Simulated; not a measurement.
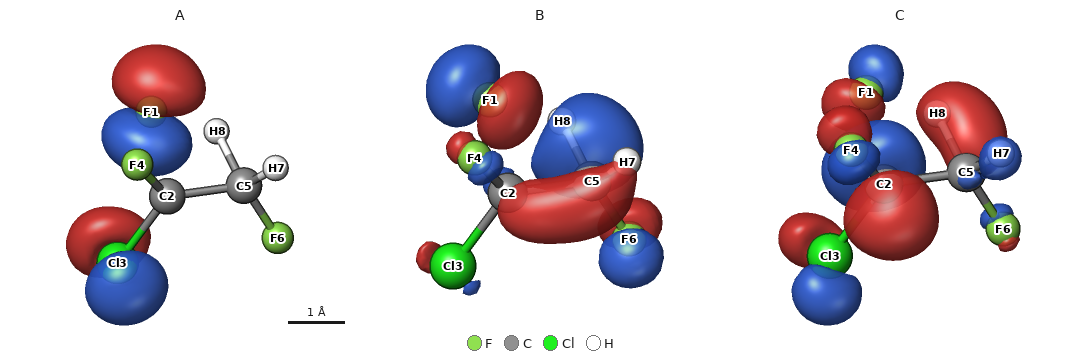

Figure. F···C2H2ClF2. Three frontier orbitals at ±0.15 Å⁻³ᐟ² (red and blue are the two phases), in no order.

A transition-state structure; geometry: PBE0-D4/def2-TZVP.

All numbers below come from RKS PBE0-D4/def2-TZVPP.

Input

```
crystal:
  periodic: [false, false, false]
  atoms:
    - {symbol: F, position_ang: [-1.781437, 0.157491, -0.192690]}
    - {symbol: C, position_ang: [0.002677, -0.684773, 0.090440]}
    - {symbol: Cl, position_ang: [0.103521, -1.721194, -1.219675]}
    - {symbol: F, position_ang: [-0.308360, -1.226388, 1.219683]}
    - {symbol: C, position_ang: [0.525796, 0.635980, 0.092082]}
    - {symbol: F, position_ang: [1.259126, 0.982244, -0.991189]}
    - {symbol: H, position_ang: [0.953177, 0.967089, 1.035699]}
    - {symbol: H, position_ang: [-0.754399, 0.889551, -0.034250]}
basis:
  gaussian: {orbitals: def2-TZVPP}
hamiltonian: {xc: pbe0, dispersion: d4}
output: {orbitals: {seedname: orbitals}}
```

Run with:

```sh
dft run in.yaml --threads 4 --pin off --events-out ev --progress --plain --max-ram 9574MiB
```

Which picture is the HOMO−1, the HOMO and the LUMO?

A is the HOMO−1 (−9.81 eV). Its weight (Hirshfeld) is mainly on F1 (about 70 %) and Cl3 (about 20 %); largely a lone pair of F1. B is the HOMO (−7.84 eV). Its weight (Hirshfeld) is mainly on F1 (about 35 %), C5 (about 30 %), F6 (about 15 %), C2 (about 5 %) and H8 (about 5 %). C is the LUMO (−2.48 eV). Its weight (Hirshfeld) is mainly on C2 (about 40 %), Cl3 (about 15 %), F1 (about 10 %), C5 (about 10 %), F4 (about 10 %) and H8 (about 5 %).

What is the HOMO–LUMO gap?

5.36 eV between the orbital energies.

Timing: the PBE0-D4/def2-TZVPP run behind this (8 atoms in its input) took 2.8 s on 4 threads of virtual AMD Turin. The host was shared, and the program was a development build.
